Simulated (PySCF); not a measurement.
# C₃H₆B₂: electronic excitations at several levels of theory

Aim: compute the electronic excitations of C₃H₆B₂ (`BCBC#C`) at several levels, and see how far they spread and what each costs.

Programs: PySCF 2.14.0, with density-fitted response routines of our own. Each step states its level of theory. These are calculated values for one molecule in the gas phase, unless marked as measured. Atoms are numbered from 0 throughout.

## (1) Starting geometry

11 atoms, charge 0, multiplicity 1; geometry from: GFN2-xTB. The atoms were then displaced at random by about 0.01 Å, so the start is not that level's minimum.

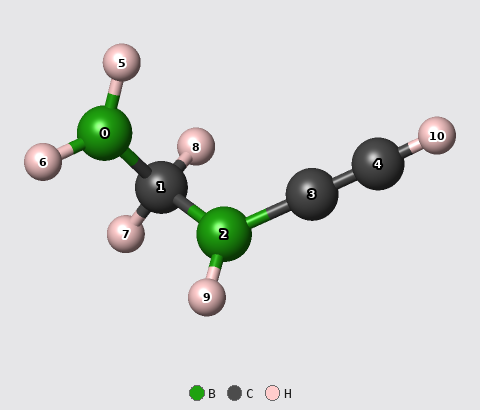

The starting geometry (boron green, carbon dark grey, hydrogen pink), atoms numbered.

## (2) Geometry optimisation at PBE0-D3(BJ)/def2-SVP

What the job is given:

```
{"job": {"xc": "PBE0", "basis": "def2-SVP", "d3": "d3bj", "grid": 1, "shake": 0.01, "kind": "geom"}, "charge": 0, "multiplicity": 1}
B     -1.541610     0.050060     0.997990
C     -0.939550     0.480360    -0.382670
B      0.183490    -0.579420    -0.662660
C      1.647760    -0.274680    -0.236350
C      2.745000    -0.033490     0.085480
H     -1.147640     0.529360     1.988100
H     -2.424220    -0.706410     1.034000
H     -1.660690     0.434740    -1.180810
H     -0.512280     1.492760    -0.320790
H     -0.039970    -1.603660    -1.162140
H      3.727810     0.184540     0.394060
```

Started as:

```sh
> OMP_NUM_THREADS=1 python probes_run.py task.json out
```

One launch serves the whole session: the jobs run in the order shown.

Log:

```text
step   0  E = -167.18595829  max force = 0.126185
step   1  E = -167.19428638  max force = 0.014774
step   2  E = -167.19546206  max force = 0.005673
step   3  E = -167.19594524  max force = 0.006363
step   4  E = -167.19640802  max force = 0.004583
step   5  E = -167.19652308  max force = 0.001584
step   6  E = -167.19654791  max force = 0.001371
step   7  E = -167.19656131  max force = 0.000591
step   8  E = -167.19656827  max force = 0.000264
optimisation converged
```

Run time: 46 s. Hardware: 1 thread of Arm Neoverse N1, shared host; peak memory 0.4 GiB.

Step by step:

```csv
step,energy from step 0 (eV),largest force component (eV/Å)
0,0.0000,6.4887
1,-0.2266,0.7597
2,-0.2586,0.2917
3,-0.2718,0.3272
4,-0.2844,0.2357
5,-0.2875,0.0815
6,-0.2882,0.0705
7,-0.2885,0.0304
8,-0.2887,0.0136
```

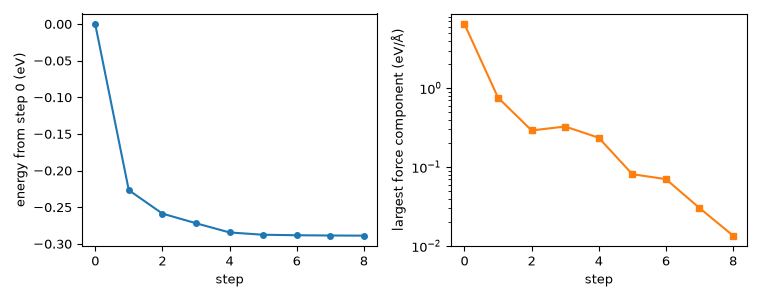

Energy and force, step by step.

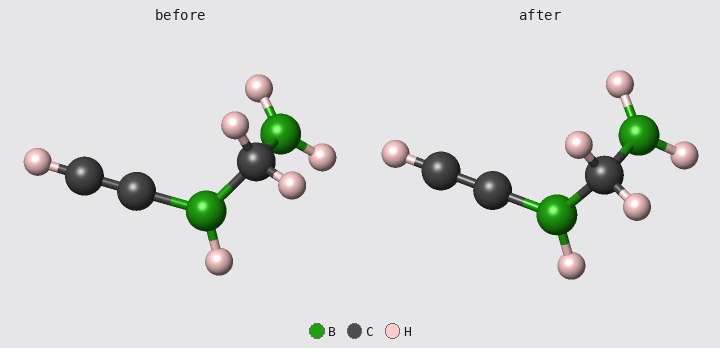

Before and after, at one scale.

Close pairs (by a distance rule), those that changed most:

```csv
bond,before (Å),after (Å),change (Å)
C3–C4,1.169,1.220,+0.051
B2–H9,1.161,1.210,+0.049
B0–H6,1.163,1.210,+0.047
B0–H5,1.168,1.209,+0.041
B2–C3,1.555,1.519,-0.037
C1–H7,1.077,1.101,+0.024
C4–H10,1.053,1.076,+0.023
B0–C1,1.566,1.559,-0.007
```

The next job starts from the end point, and lists it.

```csv
at the end point,value
point group (found at 0.08 Å tolerance),C1
"rotational constants (GHz, main isotopes)","13.271, 2.703, 2.482"
dipole moment (D),0.99
```

## (3) Excited states and response: LDA/def2-SVPD

What the job is given:

```
{"job": {"kind": "uv", "xc": "LDA", "basis": "def2-SVPD", "ip": true}, "charge": 0, "multiplicity": 1}
B     -1.841658     0.578562     0.328667
C     -1.012236     0.633995    -0.990422
B      0.028150    -0.529411    -0.845121
C      1.363237    -0.327121    -0.150165
C      2.435153    -0.169922     0.411056
H     -1.505897     1.225068     1.293847
H     -2.808235    -0.143538     0.420798
H     -1.656060     0.423421    -1.858165
H     -0.479155     1.594383    -1.066447
H     -0.232902    -1.637255    -1.255226
H      3.380289    -0.032654     0.906031
```

With the program's defaults for keys left out, this is: TDDFT LDA/def2-SVPD, vertical, gas phase, core orbitals frozen in the response.

Log:

```text
coarse grid: 9152 points
cycle   1  E = -165.5918748197  dE =  1.444e-01  |g| = 5.411e-01  |ddm| = 1.090e+01
cycle   2  E = -165.4195476815  dE =  1.723e-01  |g| = 9.322e-01  |ddm| = 2.183e+00
cycle   3  E = -165.6324628504  dE = -2.129e-01  |g| = 3.923e-01  |ddm| = 1.463e+00
cycle   4  E = -165.6765880943  dE = -4.413e-02  |g| = 6.291e-02  |ddm| = 5.460e-01
cycle   5  E = -165.6776082772  dE = -1.020e-03  |g| = 2.172e-02  |ddm| = 1.450e-01
cycle   6  E = -165.6777398838  dE = -1.316e-04  |g| = 6.541e-03  |ddm| = 4.504e-02
cycle   7  E = -165.6777529094  dE = -1.303e-05  |g| = 1.712e-03  |ddm| = 1.604e-02
cycle   8  E = -165.6777538786  dE = -9.692e-07  |g| = 3.105e-04  |ddm| = 3.392e-03
final grid: 88272 points
cycle   9  E = -165.7304617289  dE = -3.241e-05  |g| = 4.112e-03  |ddm| = 1.450e-01
cycle  10  E = -165.7304543123  dE =  7.417e-06  |g| = 6.713e-03  |ddm| = 1.480e-02
cycle  11  E = -165.7304661922  dE = -1.188e-05  |g| = 4.829e-04  |ddm| = 7.540e-03
cycle  12  E = -165.7304662326  dE = -4.041e-08  |g| = 3.413e-04  |ddm| = 1.530e-03
cycle  13  E = -165.7304662560  dE = -2.346e-08  |g| = 1.728e-04  |ddm| = 5.196e-04
cycle  14  E = -165.7304662646  dE = -8.502e-09  |g| = 2.999e-05  |ddm| = 2.274e-04
cycle  15  E = -165.7304662648  dE = -2.585e-10  |g| = 5.814e-06  |ddm| = 5.612e-05
converged SCF energy = -165.7304662648

Static polarisability (au): isotropic 69.194, principal 52.525 60.784 94.272

Singlet excitations
state   eV       nm        f      main configurations
  1   3.3808    366.7   0.00332   H->L 0.99
  2   4.0105    309.1   0.00064   H-1->L 0.86, H-2->L 0.14
  3   4.5757    271.0   0.09449   H-2->L 0.75, H-1->L 0.12
  4   4.9959    248.2   0.01124   H->L+1 0.53, H-3->L 0.38
  5   5.0791    244.1   0.01075   H-3->L 0.44, H->L+1 0.41, H-4->L 0.13
  6   5.2927    234.3   0.00895   H-4->L 0.84, H-3->L 0.10
  7   5.7097    217.1   0.00319   H-1->L+1 0.92
  8   5.9669    207.8   0.01455   H-2->L+1 0.65, H-5->L 0.17, H->L+2 0.11
  9   6.1106    202.9   0.01051   H-5->L 0.80, H-2->L+1 0.12
 10   6.5475    189.4   0.00274   H-3->L+1 0.97

Triplet excitations (Tamm-Dancoff, eV): 3.1406 3.6686 3.8229 4.4794
Vertical ionisation energy (delta-SCF) = 10.0919 eV
Vertical electron affinity (delta-SCF) = 1.1208 eV
```

Wall time 80 s (1 thread of Arm Neoverse N1, shared host); peak memory 0.41 GiB.

The orbitals next to the gap, with their largest atomic shares:

```csv
orbital,eV,atoms
HOMO−3,-8.45,"C1 25 %, B0 23 %, B2 13 %"
HOMO−2,-7.76,"C3 31 %, C4 30 %, B0 11 %"
HOMO−1,-7.60,"B0 29 %, H6 17 %, H5 13 %"
HOMO,-7.00,"C4 36 %, C3 31 %, B2 11 %"
LUMO,-3.73,"B2 26 %, B0 19 %, C1 15 %"
LUMO+1,-2.05,"B0 40 %, B2 15 %, C3 11 %"
LUMO+2,-0.67,"C4 33 %, C3 31 %, B2 11 %"
```

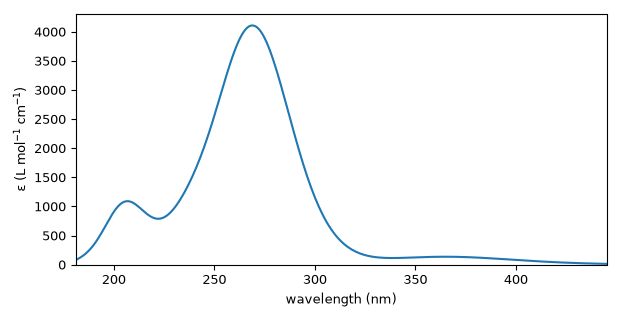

Absorption spectrum: each of the 10 states is a Gaussian band of 0.4 eV half-width at 1/e. Beyond the last state computed it falls off for lack of states.

Further results of this job:

```csv
property,computed
dipole moment (D),1.06
polarisability (Å³),10.25
HOMO–LUMO gap (eV),3.26
−ε(HOMO) (eV),7.00
```

## (4) Excited states and response: PBE/def2-SVPD

The job, as its differences from that of step 3:

```diff
@@ -1,2 +1,2 @@
-{"job": {"kind": "uv", "xc": "LDA", "basis": "def2-SVPD", "ip": true}, "charge": 0, "multiplicity": 1}
+{"job": {"kind": "uv", "xc": "PBE", "basis": "def2-SVPD", "ip": true}, "charge": 0, "multiplicity": 1}
 B     -1.841658     0.578562     0.328667
```

With the program's defaults for keys left out, this is: TDDFT PBE/def2-SVPD, vertical, gas phase, core orbitals frozen in the response.

Log:

```text
coarse grid: 9152 points
cycle   1  E = -167.0475380596  dE =  1.545e-01  |g| = 5.212e-01  |ddm| = 9.535e+00
cycle   2  E = -166.9005434256  dE =  1.470e-01  |g| = 8.725e-01  |ddm| = 2.014e+00
cycle   3  E = -167.0858756733  dE = -1.853e-01  |g| = 3.787e-01  |ddm| = 1.238e+00
cycle   4  E = -167.1266923698  dE = -4.082e-02  |g| = 5.514e-02  |ddm| = 4.678e-01
cycle   5  E = -167.1275061714  dE = -8.138e-04  |g| = 1.748e-02  |ddm| = 1.278e-01
cycle   6  E = -167.1275911181  dE = -8.495e-05  |g| = 5.741e-03  |ddm| = 3.708e-02
cycle   7  E = -167.1276011874  dE = -1.007e-05  |g| = 1.496e-03  |ddm| = 1.222e-02
cycle   8  E = -167.1276019260  dE = -7.386e-07  |g| = 2.656e-04  |ddm| = 2.830e-03
final grid: 88272 points
cycle   9  E = -167.1663221768  dE = -2.773e-05  |g| = 9.811e-03  |ddm| = 1.482e-01
cycle  10  E = -167.1662891266  dE =  3.305e-05  |g| = 1.478e-02  |ddm| = 3.203e-02
cycle  11  E = -167.1663495896  dE = -6.046e-05  |g| = 1.173e-03  |ddm| = 1.768e-02
cycle  12  E = -167.1663500009  dE = -4.113e-07  |g| = 2.603e-04  |ddm| = 2.539e-03
cycle  13  E = -167.1663500204  dE = -1.951e-08  |g| = 7.287e-05  |ddm| = 5.944e-04
cycle  14  E = -167.1663500215  dE = -1.072e-09  |g| = 5.236e-05  |ddm| = 1.572e-04
cycle  15  E = -167.1663500222  dE = -7.037e-10  |g| = 1.780e-05  |ddm| = 6.402e-05
converged SCF energy = -167.1663500222

Static polarisability (au): isotropic 67.976, principal 51.554 59.686 92.689

Singlet excitations
state   eV       nm        f      main configurations
  1   3.4752    356.8   0.00338   H->L 0.99
  2   4.2745    290.1   0.00101   H-2->L 0.73, H-1->L 0.27
  3   4.6454    266.9   0.09606   H-1->L 0.63, H-2->L 0.25
  4   5.0896    243.6   0.00905   H->L+1 0.59, H-3->L 0.34
  5   5.1931    238.7   0.01551   H-3->L 0.55, H->L+1 0.37
  6   5.4748    226.5   0.00648   H-4->L 0.93
  7   5.9209    209.4   0.00834   H-1->L+1 0.66, H-2->L+1 0.25
  8   6.0382    205.3   0.00682   H-2->L+1 0.68, H-1->L+1 0.13, H->L+2 0.10
  9   6.2025    199.9   0.00877   H-5->L 0.90
 10   6.6344    186.9   0.00341   H-3->L+1 0.98

Triplet excitations (Tamm-Dancoff, eV): 3.1778 3.6417 3.9989 4.4823
Vertical ionisation energy (delta-SCF) = 10.6004 eV
Vertical electron affinity (delta-SCF) = 0.9474 eV
```

Run time: 2.4 min. Hardware: 1 thread of Arm Neoverse N1, shared host; peak memory 0.59 GiB.

This run: HOMO -6.84 eV, LUMO -3.46 eV; lowest singlet 3.48 eV.

## (5) TDDFT and polarisability: B3LYP/def2-SVPD

The job, as its differences from that of step 4:

```diff
@@ -1,2 +1,2 @@
-{"job": {"kind": "uv", "xc": "PBE", "basis": "def2-SVPD", "ip": true}, "charge": 0, "multiplicity": 1}
+{"job": {"kind": "uv", "xc": "B3LYP", "basis": "def2-SVPD", "ip": true}, "charge": 0, "multiplicity": 1}
 B     -1.841658     0.578562     0.328667
```

Method: TDDFT B3LYP/def2-SVPD, vertical, gas phase, core orbitals frozen in the response.

Log:

```text
coarse grid: 9152 points
cycle   1  E = -167.3486293166  dE =  2.169e-01  |g| = 4.276e-01  |ddm| = 9.728e+00
cycle   2  E = -167.3146863423  dE =  3.394e-02  |g| = 5.494e-01  |ddm| = 1.733e+00
cycle   3  E = -167.3896407828  dE = -7.495e-02  |g| = 1.929e-01  |ddm| = 7.948e-01
cycle   4  E = -167.3994670976  dE = -9.826e-03  |g| = 3.679e-02  |ddm| = 2.386e-01
cycle   5  E = -167.3998259559  dE = -3.589e-04  |g| = 8.617e-03  |ddm| = 5.815e-02
cycle   6  E = -167.3998464010  dE = -2.045e-05  |g| = 2.492e-03  |ddm| = 1.934e-02
cycle   7  E = -167.3998482416  dE = -1.841e-06  |g| = 4.423e-04  |ddm| = 5.496e-03
final grid: 88272 points
cycle   8  E = -167.4365259376  dE = -2.635e-05  |g| = 4.328e-03  |ddm| = 1.565e-01
cycle   9  E = -167.4365236960  dE =  2.242e-06  |g| = 5.263e-03  |ddm| = 1.599e-02
cycle  10  E = -167.4365310001  dE = -7.304e-06  |g| = 5.433e-04  |ddm| = 6.440e-03
cycle  11  E = -167.4365310544  dE = -5.432e-08  |g| = 3.017e-04  |ddm| = 9.275e-04
cycle  12  E = -167.4365310765  dE = -2.216e-08  |g| = 8.801e-05  |ddm| = 3.609e-04
cycle  13  E = -167.4365310789  dE = -2.360e-09  |g| = 9.060e-06  |ddm| = 1.422e-04
cycle  14  E = -167.4365310789  dE = -2.171e-11  |g| = 2.296e-06  |ddm| = 1.971e-05
converged SCF energy = -167.4365310789

Static polarisability (au): isotropic 65.574, principal 50.537 57.850 88.334

Singlet excitations
state   eV       nm        f      main configurations
  1   3.8325    323.5   0.00229   H->L 0.96
  2   4.9817    248.9   0.02603   H-2->L 0.57, H-1->L 0.38
  3   5.0722    244.4   0.08192   H-1->L 0.50, H-2->L 0.40
  4   5.5944    221.6   0.00975   H-3->L 0.76, H->L+1 0.13
  5   5.8629    211.5   0.01088   H->L+1 0.82, H-3->L 0.12
  6   6.0577    204.7   0.00374   H-4->L 0.89
  7   6.4518    192.2   0.00010   H-1->L+1 0.74, H->L+2 0.10
  8   6.6403    186.7   0.01221   H-5->L 0.72, H-2->L+1 0.11
  9   6.7252    184.4   0.00241   H-2->L+1 0.77, H-5->L 0.14
 10   7.0872    174.9   0.00138   H-1->L+2 0.71, H-1->L+3 0.13

Triplet excitations (Tamm-Dancoff, eV): 3.5313 3.8864 4.6145 4.8768
Vertical ionisation energy (delta-SCF) = 10.1361 eV
Vertical electron affinity (delta-SCF) = 0.7937 eV
```

Run time: 2.3 min. Hardware: 1 thread of Arm Neoverse N1, shared host; peak memory 0.7 GiB.

This run: HOMO -7.81 eV, LUMO -2.71 eV; lowest singlet 3.83 eV.

## (6) Excited states and response: PBE0/def2-SVPD

The job, as its differences from that of step 5:

```diff
@@ -1,2 +1,2 @@
-{"job": {"kind": "uv", "xc": "B3LYP", "basis": "def2-SVPD", "ip": true}, "charge": 0, "multiplicity": 1}
+{"job": {"kind": "uv", "xc": "PBE0", "basis": "def2-SVPD", "ip": true}, "charge": 0, "multiplicity": 1}
 B     -1.841658     0.578562     0.328667
```

Level: TDDFT PBE0/def2-SVPD, vertical, gas phase, core orbitals frozen in the response.

Log:

```text
coarse grid: 9152 points
cycle   1  E = -167.1267556401  dE =  2.393e-01  |g| = 3.813e-01  |ddm| = 7.792e+00
cycle   2  E = -167.1073906325  dE =  1.937e-02  |g| = 4.661e-01  |ddm| = 1.431e+00
cycle   3  E = -167.1601693668  dE = -5.278e-02  |g| = 1.671e-01  |ddm| = 6.374e-01
cycle   4  E = -167.1674263890  dE = -7.257e-03  |g| = 3.184e-02  |ddm| = 2.056e-01
cycle   5  E = -167.1676950381  dE = -2.686e-04  |g| = 7.093e-03  |ddm| = 4.947e-02
cycle   6  E = -167.1677091501  dE = -1.411e-05  |g| = 1.844e-03  |ddm| = 1.604e-02
cycle   7  E = -167.1677101668  dE = -1.017e-06  |g| = 3.504e-04  |ddm| = 3.818e-03
final grid: 88272 points
cycle   8  E = -167.1960908078  dE = -2.268e-05  |g| = 5.328e-03  |ddm| = 8.231e-02
cycle   9  E = -167.1960898606  dE =  9.472e-07  |g| = 5.776e-03  |ddm| = 1.460e-02
cycle  10  E = -167.1960988925  dE = -9.032e-06  |g| = 5.096e-04  |ddm| = 6.876e-03
cycle  11  E = -167.1960989467  dE = -5.414e-08  |g| = 2.751e-04  |ddm| = 1.010e-03
cycle  12  E = -167.1960989647  dE = -1.802e-08  |g| = 1.017e-04  |ddm| = 4.129e-04
cycle  13  E = -167.1960989675  dE = -2.808e-09  |g| = 1.711e-05  |ddm| = 1.428e-04
cycle  14  E = -167.1960989676  dE = -8.993e-11  |g| = 4.455e-06  |ddm| = 4.078e-05
converged SCF energy = -167.1960989676

Static polarisability (au): isotropic 64.869, principal 49.997 57.253 87.356

Singlet excitations
state   eV       nm        f      main configurations
  1   3.9027    317.7   0.00226   H->L 0.95
  2   5.0296    246.5   0.00815   H-2->L 0.74, H-1->L 0.20
  3   5.1659    240.0   0.10229   H-1->L 0.67, H-2->L 0.21
  4   5.6776    218.4   0.00941   H-3->L 0.74, H->L+1 0.11
  5   6.0719    204.2   0.01221   H->L+1 0.67, H-4->L 0.20
  6   6.1105    202.9   0.00467   H-4->L 0.67, H->L+1 0.15, H-3->L 0.09
  7   6.6130    187.5   0.00192   H-1->L+1 0.48, H-5->L 0.28
  8   6.7597    183.4   0.01154   H-5->L 0.56, H-1->L+1 0.28
  9   6.8488    181.0   0.00164   H-2->L+1 0.79
 10   7.1814    172.6   0.00233   H-1->L+2 0.66, H-1->L+3 0.15

Triplet excitations (Tamm-Dancoff, eV): 3.5433 3.8580 4.5643 4.8583
Vertical ionisation energy (delta-SCF) = 10.1481 eV
Vertical electron affinity (delta-SCF) = 0.8277 eV
```

Run time: 2.4 min. Hardware: 1 thread of Arm Neoverse N1, shared host; peak memory 0.7 GiB.

This run: HOMO -8.04 eV, LUMO -2.53 eV; lowest singlet 3.90 eV.

## (7) Excited states and response: BHandHLYP/def2-SVPD

The job, as its differences from that of step 6:

```diff
@@ -1,2 +1,2 @@
-{"job": {"kind": "uv", "xc": "PBE0", "basis": "def2-SVPD", "ip": true}, "charge": 0, "multiplicity": 1}
+{"job": {"kind": "uv", "xc": "BHandHLYP", "basis": "def2-SVPD", "ip": true}, "charge": 0, "multiplicity": 1}
 B     -1.841658     0.578562     0.328667
```

Level: TDDFT BHandHLYP/def2-SVPD, vertical, gas phase, core orbitals frozen in the response.

Log:

```text
coarse grid: 9152 points
cycle   1  E = -167.2615741543  dE =  3.466e-01  |g| = 3.326e-01  |ddm| = 7.752e+00
cycle   2  E = -167.2787648900  dE = -1.719e-02  |g| = 2.599e-01  |ddm| = 1.380e+00
cycle   3  E = -167.2941386166  dE = -1.537e-02  |g| = 1.014e-01  |ddm| = 4.687e-01
cycle   4  E = -167.2965292717  dE = -2.391e-03  |g| = 3.898e-02  |ddm| = 1.678e-01
cycle   5  E = -167.2969405777  dE = -4.113e-04  |g| = 3.444e-03  |ddm| = 7.852e-02
cycle   6  E = -167.2969452463  dE = -4.669e-06  |g| = 1.447e-03  |ddm| = 1.041e-02
final grid: 88272 points
cycle   7  E = -167.3214978867  dE = -1.353e-05  |g| = 2.765e-03  |ddm| = 9.102e-02
cycle   8  E = -167.3214985097  dE = -6.231e-07  |g| = 2.404e-03  |ddm| = 1.107e-02
cycle   9  E = -167.3215000051  dE = -1.495e-06  |g| = 1.256e-04  |ddm| = 2.688e-03
cycle  10  E = -167.3215000223  dE = -1.723e-08  |g| = 7.451e-05  |ddm| = 4.419e-04
cycle  11  E = -167.3215000259  dE = -3.607e-09  |g| = 2.402e-05  |ddm| = 1.687e-04
cycle  12  E = -167.3215000269  dE = -1.042e-09  |g| = 1.139e-05  |ddm| = 1.338e-04
cycle  13  E = -167.3215000270  dE = -4.343e-11  |g| = 5.958e-06  |ddm| = 2.690e-05
converged SCF energy = -167.3215000270

Static polarisability (au): isotropic 62.701, principal 49.024 55.501 83.579

Singlet excitations
state   eV       nm        f      main configurations
  1   4.1476    298.9   0.00114   H->L 0.87, H->L+1 0.09
  2   5.4199    228.8   0.08857   H-1->L 0.77
  3   5.6870    218.0   0.00320   H-2->L 0.82, H-2->L+1 0.11
  4   5.9741    207.5   0.00951   H-3->L 0.68, H->L+1 0.08
  5   6.5833    188.3   0.00282   H-4->L 0.73, H-2->L+1 0.09
  6   6.8824    180.1   0.00238   H-1->L+3 0.32, H-1->L+5 0.19, H-1->L+2 0.14
  7   7.0132    176.8   0.00567   H->L+1 0.64
  8   7.1019    174.6   0.01015   H-5->L 0.65, H-1->L+1 0.10, H-3->L+1 0.08
  9   7.5285    164.7   0.10251   H-1->L+1 0.33, H-5->L 0.14, H-1->L 0.14
 10   7.8971    157.0   0.00789   H-2->L+1 0.63, H-2->L 0.11, H-4->L 0.10

Triplet excitations (Tamm-Dancoff, eV): 3.8282 4.0282 5.1030 5.2386
Vertical ionisation energy (delta-SCF) = 10.1809 eV
Vertical electron affinity (delta-SCF) = 0.4984 eV
```

Wall time 87 s (1 thread of Arm Neoverse N1, shared host); peak memory 0.69 GiB.

Key values: HOMO -9.10 eV, LUMO -1.47 eV; lowest singlet 4.15 eV.

## (8) Excited states and response: CAM-B3LYP/def2-SVPD

The job, as its differences from that of step 7:

```diff
@@ -1,2 +1,2 @@
-{"job": {"kind": "uv", "xc": "BHandHLYP", "basis": "def2-SVPD", "ip": true}, "charge": 0, "multiplicity": 1}
+{"job": {"kind": "uv", "xc": "CAM-B3LYP", "basis": "def2-SVPD", "ip": true}, "charge": 0, "multiplicity": 1}
 B     -1.841658     0.578562     0.328667
```

Level: TDDFT CAM-B3LYP/def2-SVPD, vertical, gas phase, core orbitals frozen in the response.

Log:

```text
coarse grid: 9152 points
cycle   1  E = -167.2371244490  dE =  3.412e-01  |g| = 3.439e-01  |ddm| = 9.250e+00
cycle   2  E = -167.2496562759  dE = -1.253e-02  |g| = 2.971e-01  |ddm| = 1.424e+00
cycle   3  E = -167.2701697811  dE = -2.051e-02  |g| = 9.550e-02  |ddm| = 5.345e-01
cycle   4  E = -167.2722117734  dE = -2.042e-03  |g| = 3.752e-02  |ddm| = 1.787e-01
cycle   5  E = -167.2725835022  dE = -3.717e-04  |g| = 4.383e-03  |ddm| = 8.787e-02
cycle   6  E = -167.2725894464  dE = -5.944e-06  |g| = 1.603e-03  |ddm| = 1.313e-02
final grid: 88272 points
cycle   7  E = -167.3101769327  dE = -2.194e-05  |g| = 3.527e-03  |ddm| = 1.211e-01
cycle   8  E = -167.3101774601  dE = -5.273e-07  |g| = 3.301e-03  |ddm| = 1.535e-02
cycle   9  E = -167.3101802002  dE = -2.740e-06  |g| = 1.208e-04  |ddm| = 3.765e-03
cycle  10  E = -167.3101802088  dE = -8.635e-09  |g| = 8.739e-05  |ddm| = 4.814e-04
cycle  11  E = -167.3101802115  dE = -2.719e-09  |g| = 3.315e-05  |ddm| = 1.634e-04
cycle  12  E = -167.3101802120  dE = -5.136e-10  |g| = 2.268e-05  |ddm| = 6.812e-05
converged SCF energy = -167.3101802120

Static polarisability (au): isotropic 64.096, principal 50.001 56.821 85.466

Singlet excitations
state   eV       nm        f      main configurations
  1   4.0590    305.5   0.00152   H->L 0.89
  2   5.3028    233.8   0.05516   H-1->L 0.59, H-2->L 0.23
  3   5.3695    230.9   0.04562   H-2->L 0.61, H-1->L 0.20
  4   5.7993    213.8   0.00887   H-3->L 0.67, H->L+1 0.09
  5   6.2935    197.0   0.00314   H-4->L 0.78, H-2->L+1 0.10
  6   6.7674    183.2   0.00998   H->L+1 0.69, H-3->L 0.13
  7   6.8004    182.3   0.00970   H-5->L 0.71, H-1->L+1 0.09, H-3->L+1 0.08
  8   7.0029    177.0   0.00048   H-1->L+3 0.38, H-1->L+2 0.17, H-1->L+5 0.16
  9   7.3982    167.6   0.05161   H-1->L+1 0.36, H-5->L 0.15
 10   7.4717    165.9   0.01213   H-2->L+1 0.64, H-4->L 0.12

Triplet excitations (Tamm-Dancoff, eV): 3.7307 4.0152 4.8210 5.0426
Vertical ionisation energy (delta-SCF) = 10.3300 eV
Vertical electron affinity (delta-SCF) = 0.6966 eV
```

Wall time 2.7 min (1 thread of Arm Neoverse N1, shared host); peak memory 0.75 GiB.

In short: HOMO -9.38 eV, LUMO -1.41 eV; lowest singlet 4.06 eV.

(Continued in part 2 of 2.)
